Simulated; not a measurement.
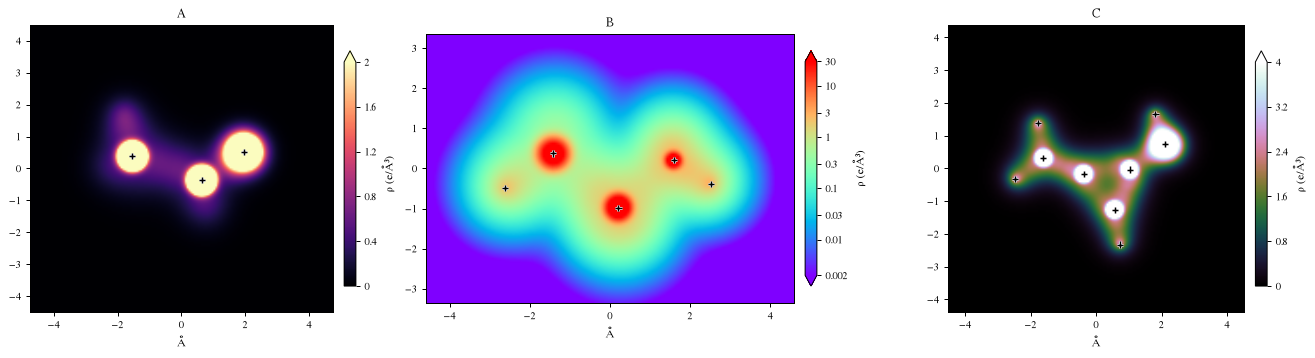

The total electron density of 3 systems, each on a plane through atoms (crosses mark nuclei in the plane).

All numbers below come from RKS PBE0-D4/def2-TZVPP.

System 1: C4H4O, the molecular plane. Geometry: PBE0-D4/def2-TZVP.

```yaml
atoms:
  - { symbol: C, position_ang: [0.5425, 0.3493, -1.5174] }
  - { symbol: C, position_ang: [0.2157, -0.1518, -0.3311] }
  - { symbol: C, position_ang: [0.1978, -1.2082, 0.6580] }
  - { symbol: C, position_ang: [-0.3882, -0.0690, 0.9502] }
  - { symbol: O, position_ang: [-1.0637, 0.6263, 1.8420] }
  - { symbol: H, position_ang: [0.2605, 1.3577, -1.7899] }
  - { symbol: H, position_ang: [1.0972, -0.2385, -2.2362] }
  - { symbol: H, position_ang: [0.4798, -2.2118, 0.9258] }
  - { symbol: H, position_ang: [-1.2531, 1.4996, 1.4815] }
```

System 2: CH6OSSi (SMILES CS[SiH2]O), the plane of atoms S2, C1 and H7. Geometry: PBE0-D4/def2-TZVP.

```xyz
10

C    -1.3378    0.2397   -1.0254
S    -0.7668   -1.1930   -0.0622
Si    0.7453   -0.2654    1.0967
O     1.9959    0.3218    0.2012
H    -0.5273    0.6600   -1.6192
H    -1.7533    1.0049   -0.3701
H    -2.1198   -0.1188   -1.6938
H     1.1750   -1.3256    2.0440
H     0.2187    0.9295    1.7955
H     2.4530   -0.3040   -0.3638
```

System 3: FH5Si3 (SMILES F[SiH]1[SiH2][SiH2]1), the plane of atoms F1, Si2 and Si3. Geometry: PBE0-D4/def2-TZVP.

```yaml
atoms:
  - { symbol: F, position_ang: [-1.9040, 1.1170, -1.5297] }
  - { symbol: Si, position_ang: [-0.6578, 0.1934, -1.1333] }
  - { symbol: Si, position_ang: [1.0965, 0.7577, 0.2584] }
  - { symbol: Si, position_ang: [-0.3896, -0.9960, 0.8276] }
  - { symbol: H, position_ang: [-0.2063, -0.5732, -2.3218] }
  - { symbol: H, position_ang: [0.9088, 1.8728, 1.2210] }
  - { symbol: H, position_ang: [2.5090, 0.6163, -0.1776] }
  - { symbol: H, position_ang: [-0.0911, -2.4507, 0.8211] }
  - { symbol: H, position_ang: [-1.1770, -0.5837, 2.0173] }
```

Q: Which map belongs to which system?

A: Panel A is system 3, FH5Si3: the plane holds F and Si. Si–F (1.60 Å): ρ at the midpoint is about 1.2 e/Å³. Panel B is system 2, CH6OSSi: the plane holds C, S, Si and H. C–S (1.82 Å): the density is about 1.2 e/Å³ at the midpoint. Panel C is system 1, C4H4O: the plane holds C, O and H. C–C (1.31 Å): the density is about 2.3 e/Å³ at the midpoint.

Run times: 3 timed runs behind this (PBE0-D4/def2-TZVPP single point; inputs of 9 to 10 atoms) took 2.4 to 4.5 s of wall time each, on 2 threads of Arm Neoverse V1 or Arm Neoverse V2. Launch command: `dft run in.yaml --threads 2 --pin off --events-out ev --progress --plain --max-ram 4352MiB`. The hosts were shared with other jobs. The program was a development build.
